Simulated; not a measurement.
```sh
dft run in.yaml --threads 2 --pin off --events-out ev --progress --plain --max-ram 5222MiB
```

```yaml
crystal:
  periodic: [false, false, false]
  atoms:
    - {symbol: Li, position_ang: [0.222015, -0.091637, -2.031228]}
    - {symbol: Se, position_ang: [-0.735579, 0.029085, 0.969747]}
    - {symbol: H, position_ang: [0.178249, -0.981119, 1.524956]}
    - {symbol: H, position_ang: [0.128988, 1.128957, 1.424343]}
basis:
  gaussian: {orbitals: "def2-TZVPPD.json"}
total_charge: 1
hamiltonian: {xc: pbe, dispersion: d4}
```

Geometry: a pair of rigid molecules at a changed separation.

Describe the molecule in this file.

Formula H2LiSe(+). As SMILES it reads `[Li+].[SeH2]`. Judged by distances it falls into 2 fragments: Li, H2Se. Coordination: 1 Se bent.

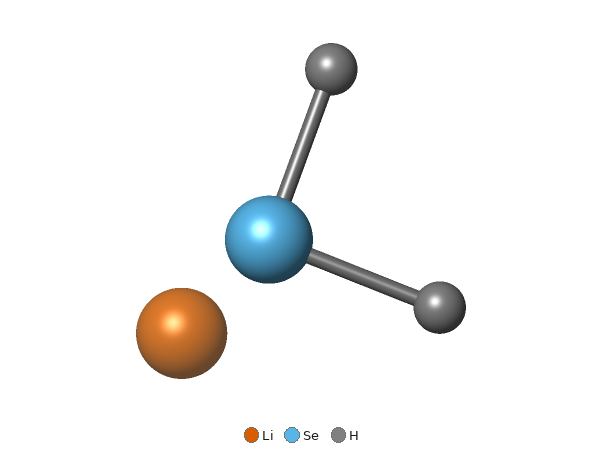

The PBE-D4/def2-TZVPPD run behind this (4 atoms in its input) took 0.85 s of wall time on 2 threads of Arm Neoverse V2. The host was shared, and the program was a development build.
